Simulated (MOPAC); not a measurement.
# C3H5AlClF (SMILES C=C[CH2][Al]([F])[Cl]): PM6-DH+

What is the adiabatic ionisation energy of C3H5AlClF at PM6-DH+? 

The calculation is run with MOPAC 23.2.5.

6 further runs of the same task are left out: 6 set aside as unsound or not needed.

## (1) The molecule

C3H5AlClF: 11 atoms, total charge 0, spin state singlet. As SMILES, `C=C[CH2][Al]([F])[Cl]`. All atoms were displaced at random from a relaxed shape. The run starts from this shape.

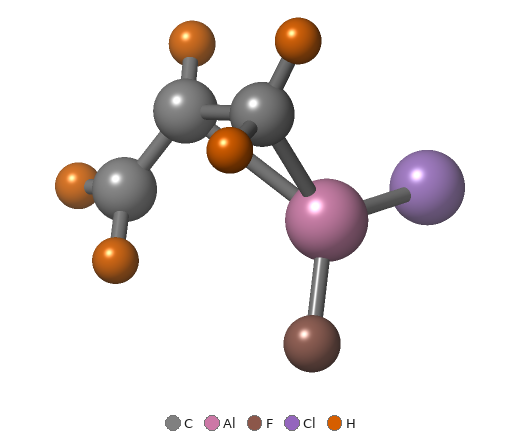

Viewed from a chosen angle; carbon grey, aluminium pink, fluorine brown, chlorine purple, hydrogen orange.

## (2) A geometry optimisation at PM6-DH+

mol.mop

```
GNORM=0.01 EF BONDS CYCLES=300 GRADIENTS DISP PM6-DH+ AUX(PRECISION=6) T=10M THREADS=1
C3H5AlClF charge 0

C     -0.502936 +1    -1.375902 +1    -0.327995 +1
C      0.551366 +1    -0.759094 +1     0.206665 +1
C      1.135951 +1     0.550977 +1    -0.282483 +1
Al    -0.599341 +1     1.225193 +1     0.244585 +1
F     -1.726157 +1     1.557575 +1    -0.912594 +1
Cl    -1.116972 +1     1.724139 +1     2.242629 +1
H     -0.942513 +1    -2.243057 +1     0.130423 +1
H     -0.935030 +1    -1.049941 +1    -1.304282 +1
H      0.932182 +1    -1.110380 +1     1.157474 +1
H      1.234698 +1     0.603565 +1    -1.381210 +1
H      2.030429 +1     0.821453 +1     0.232669 +1
```

On the command line:

```
$ mopac mol.mop
```

mol.out:

```text
MOPAC v23.2.5
PM6-DH+ CALCULATION RESULTS
[...]
 *  GNORM      - EXIT WHEN GRADIENT NORM DROPS BELOW 0.010
[...]
           Empirical Formula: C3 H5 Al F Cl  =    11 atoms
      MOLECULAR POINT GROUP   :   C1
[...]
          *                 WARNING                   *
          *                                           *
[...]
          *              END OF WARNING               *
          *                                           *
[...]
 CYCLE:     1 TIME:   0.008 TIME LEFT: 10.00M  GRAD.:    81.410 HEAT: -139.8165
[...]
 CYCLE:    67 TIME:   0.004 TIME LEFT:  9.99M  GRAD.:     0.013 HEAT: -148.3745
[...]
     SCF FIELD WAS ACHIEVED
[...]
                              SUM =       -148.37446 KCAL/MOL = FINAL HEAT OF FORMATION
          TOTAL ENERGY            =      -1216.41270 EV
          ELECTRONIC ENERGY       =      -3616.82022 EV
          CORE-CORE REPULSION     =       2400.40752 EV
          COSMO AREA              =        146.60 SQUARE ANGSTROMS
          COSMO VOLUME            =        141.29 CUBIC ANGSTROMS
          GRADIENT NORM           =          0.01345          =       0.00406 PER ATOM
          IONIZATION POTENTIAL    =         10.041107 EV
          HOMO LUMO ENERGIES (EV) =        -10.041  0.713
          NO. OF FILLED LEVELS    =         17
          MOLECULAR WEIGHT        =        122.5054         POINT GROUP:  C1
[...]
              NET ATOMIC CHARGES AND DIPOLE CONTRIBUTIONS
  ATOM NO.   TYPE          CHARGE      No. of ELECS.   s-Pop       p-Pop       d-Pop
    1          C          -0.417986        4.4180     1.11826     3.29972
    2          C          -0.010626        4.0106     1.09580     2.91482
    3          C          -0.574624        4.5746     1.10974     3.46489
    4         Al           0.961152        2.0388     0.82963     1.13811     0.07111
    5          F          -0.408931        7.4089     1.96355     5.44538
    6         Cl          -0.356994        7.3570     1.98835     5.36521     0.00343
    7          H           0.158823        0.8412     0.84118
    8          H           0.159854        0.8401     0.84015
    9          H           0.131639        0.8684     0.86836
   10          H           0.183446        0.8166     0.81655
   11          H           0.174247        0.8258     0.82575
 DIPOLE           X         Y         Z       TOTAL
 POINT-CHG.     2.571    -1.042    -0.852     2.902
 HYBRID        -0.174     0.072     0.001     0.188
 SUM            2.397    -0.970    -0.851     2.722
[...]
 * JOB ENDED NORMALLY *
[...]
```

Run time: 0.44 s. Hardware: 1 thread of Arm Neoverse N1, shared host.

The path in brief:

```
step  energy from the first frame kept (eV)  largest force (eV/Å)
   0                                 0.0000                1.9342
   3                                -0.1651                0.9158
   6                                -0.2170                0.8160
   9                                -0.2568                0.4655
  12                                -0.2807                0.6221
  15                                -0.3210                0.1966
  18                                -0.3421                0.1965
  21                                -0.3598                0.1247
  24                                -0.3666                0.0554
  27                                -0.3680                0.0404
  30                                -0.3690                0.0225
  33                                -0.3693                0.0160
  36                                -0.3697                0.0245
  39                                -0.3700                0.0202
  42                                -0.3706                0.0358
  45                                -0.3710                0.0118
  48                                -0.3711                0.0110
  51                                -0.3711                0.0033
  54                                -0.3711                0.0005
  57                                -0.3711                0.0003
  60                                -0.3711                0.0003
  63                                -0.3711                0.0006
  66                                -0.3711                0.0003
```

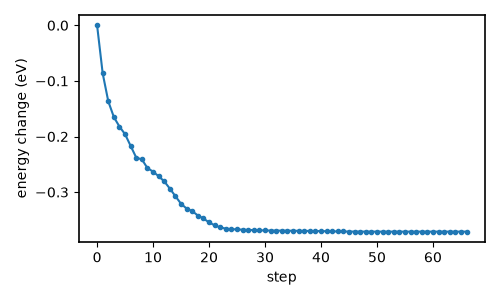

Energy along the run.

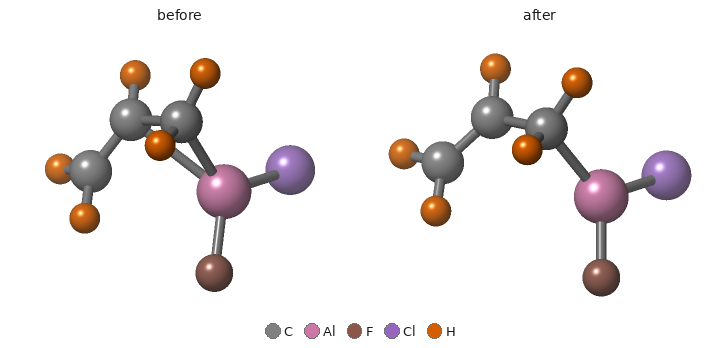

Before and after, at one scale.

After the run. Bond lengths: C1–C2 1.335 Å, C2–C3 1.484 Å, C3–Al4 1.927 Å, Al4–F5 1.626 Å, Al4–Cl6 2.075 Å, C1–H7 1.080 Å, C1–H8 1.080 Å, C2–H9 1.096 Å, C3–H10 1.106 Å, C3–H11 1.102 Å. Some angles: C1–C2–C3 124.0°, C2–C3–Al4 100.2°, C3–Al4–F5 124.0°, C3–Al4–Cl6 124.1°, F5–Al4–Cl6 111.9°, C1–C2–H9 120.8°, C3–C2–H9 115.1°, C2–C1–H7 122.9°, C2–C1–H8 124.7°, C2–C3–H10 113.8°.

## (3) The doublet cation: a geometry optimisation at PM6-DH+

run.mop

```
PM6-DH+ DISP DOUBLET CHARGE=1 UHF CYCLES=300 GNORM=0.05 THREADS=1 AUX(PRECISION=6)
PM6-DH+ optimise

C -0.300104 1 -1.706387 1 -0.422707 1
C 0.593938 1 -0.934913 1 0.199874 1
C 0.956293 1 0.436063 1 -0.238072 1
Al -0.643348 1 1.387654 1 0.259899 1
F -1.773502 1 1.882847 1 -0.799311 1
Cl -1.142961 1 1.883651 1 2.212262 1
H -0.559419 1 -2.697937 1 -0.081248 1
H -0.823363 1 -1.433859 1 -1.327795 1
H 1.104427 1 -1.284767 1 1.104149 1
H 1.120548 1 0.528548 1 -1.327394 1
H 1.837992 1 0.855341 1 0.273488 1
```

On the command line:

```
$ mopac run.mop
```

run.out:

```text
MOPAC v23.2.5
PM6-DH+ CALCULATION RESULTS
[...]
 *  GNORM      - EXIT WHEN GRADIENT NORM DROPS BELOW 0.050
[...]
           Empirical Formula: C3 H5 Al F Cl  =    11 atoms
      MOLECULAR POINT GROUP   :   C1
[...]
          *                 WARNING                   *
          *                                           *
[...]
          *              END OF WARNING               *
          *                                           *
[...]
 CYCLE:     1 TIME:   0.020 TIME LEFT:  2.00D  GRAD.:   211.211 HEAT:  73.25072
[...]
 CYCLE:   234 TIME:   0.008 TIME LEFT:  2.00D  GRAD.:     0.048 HEAT:  56.38962
[...]
     SCF FIELD WAS ACHIEVED
[...]
                              SUM =         56.38962 KCAL/MOL = FINAL HEAT OF FORMATION
          TOTAL ENERGY            =      -1207.53861 EV
          ELECTRONIC ENERGY       =      -3630.03766 EV
          CORE-CORE REPULSION     =       2422.49905 EV
          COSMO AREA              =        146.47 SQUARE ANGSTROMS
          COSMO VOLUME            =        142.29 CUBIC ANGSTROMS
          GRADIENT NORM           =          0.04770          =       0.01438 PER ATOM
          IONIZATION POTENTIAL    =         15.323009 EV
          ALPHA SOMO LUMO (EV)    =        -15.323 -5.715
          BETA  SOMO LUMO (EV)    =        -15.651 -7.529
          NO. OF ALPHA ELECTRONS  =         17
          NO. OF BETA  ELECTRONS  =         16
          MOLECULAR WEIGHT        =        122.5054         POINT GROUP:  C1
[...]
              NET ATOMIC CHARGES AND DIPOLE CONTRIBUTIONS
  ATOM NO.   TYPE          CHARGE      No. of ELECS.   s-Pop       p-Pop       d-Pop
    1          C          -0.175424        4.1754     1.17626     2.99917
    2          C           0.186213        3.8138     1.13488     2.67891
    3          C          -0.602614        4.6026     1.12624     3.47638
    4         Al           1.108024        1.8920     0.75747     1.05805     0.07646
    5          F          -0.365874        7.3659     1.96187     5.40401
    6         Cl          -0.200126        7.2001     1.98808     5.20783     0.00421
    7          H           0.203553        0.7964     0.79645
    8          H           0.193822        0.8062     0.80618
    9          H           0.179276        0.8207     0.82072
   10          H           0.234105        0.7659     0.76589
   11          H           0.239045        0.7610     0.76096
 DIPOLE           X         Y         Z       TOTAL
 POINT-CHG.     3.119    -5.452    -2.297     6.688
 HYBRID         0.184     0.005    -0.052     0.191
 SUM            3.303    -5.447    -2.349     6.789
[...]
                    (S**2)  =    0.769470
[...]
 * JOB ENDED NORMALLY *
[...]
```

Wall time 2.4 s (1 thread of Arm Neoverse N1, shared host).

Steps, from the record of the run:

```
step  energy from the first frame kept (eV)  largest force (eV/Å)
   0                                 0.0000                6.0504
  10                                -0.6524                0.5366
  20                                -0.6884                0.0834
  30                                -0.6979                0.0502
  40                                -0.7044                0.0804
  50                                -0.7067                0.0246
  60                                -0.7071                0.0159
  70                                -0.7074                0.0151
  80                                -0.7080                0.0145
  90                                -0.7081                0.0145
 100                                -0.7107                0.0129
 110                                -0.7106                0.0141
 120                                -0.7166                0.0107
 130                                -0.7166                0.0094
 140                                -0.7167                0.0094
 150                                -0.7165                0.0116
 160                                -0.7167                0.0092
 170                                -0.7168                0.0091
 180                                -0.7175                0.0149
 190                                -0.7188                0.0076
 200                                -0.7238                0.1822
 210                                -0.7282                0.0648
 220                                -0.7309                0.0495
 230                                -0.7312                0.0069
 233                                -0.7312                0.0010
```

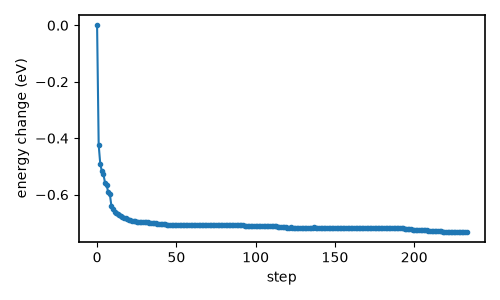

Energy along the run.

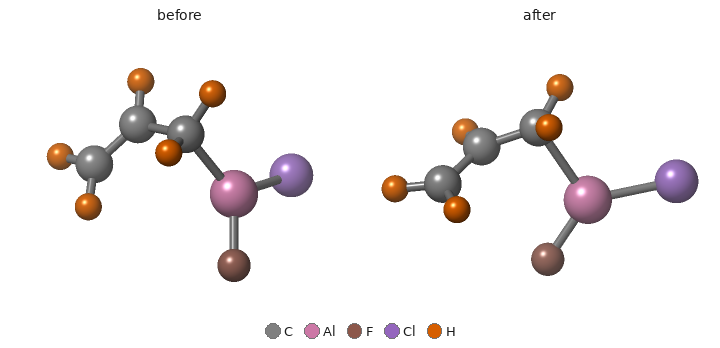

Before and after, at one scale.

After the run. Bond lengths: C1–C2 1.414 Å, C2–C3 1.393 Å, C3–Al4 2.060 Å, Al4–F5 1.605 Å, Al4–Cl6 2.021 Å, C1–H7 1.090 Å, C1–H8 1.086 Å, C2–H9 1.112 Å, C3–H10 1.114 Å, C3–H11 1.113 Å. Some angles: C1–C2–C3 123.5°, C2–C3–Al4 98.1°, C3–Al4–F5 112.8°, C3–Al4–Cl6 113.7°, F5–Al4–Cl6 133.5°, C1–C2–H9 117.2°, C3–C2–H9 119.3°, C2–C1–H7 121.6°, C2–C1–H8 124.1°, C2–C3–H10 120.5°.

## (4) Outcome

Level: PM6-DH+.

| quantity | value |
| --- | --- |
| run 1, PM6-DH+: total energy at the end | -44.70234 Eh |
| run 1, PM6-DH+: dipole moment | 2.72 D |
| run 1, PM6-DH+: HOMO energy | -10.04 eV |
| run 1, PM6-DH+: LUMO energy | 0.71 eV |
| run 1, PM6-DH+: HOMO–LUMO gap | 10.75 eV |
| run 1, PM6-DH+: dispersion energy | -4.00 kJ/mol |
| run 1, PM6-DH+: heat of formation | -148.4 kcal/mol |
| doublet cation: total energy at the end | -44.37623 Eh |
| doublet cation: HOMO energy (over α and β) | -15.32 eV |
| doublet cation: LUMO energy (over α and β) | -7.53 eV |
| doublet cation: dispersion energy | -3.49 kJ/mol |
| doublet cation: heat of formation | 56.4 kcal/mol |
| doublet cation: ⟨S²⟩ | 0.769 |
| adiabatic ionisation energy (to the doublet cation, no zero-point term) | 8.879 eV |

What this shows: The adiabatic ionisation energy (to the doublet cation, no zero-point term) is 8.88 eV (857 kJ/mol). The optimisation (run 1, PM6-DH+) took 66 steps and changed the energy by -0.371 eV. The optimisation (doublet cation) took 233 steps and changed the energy by -0.731 eV.
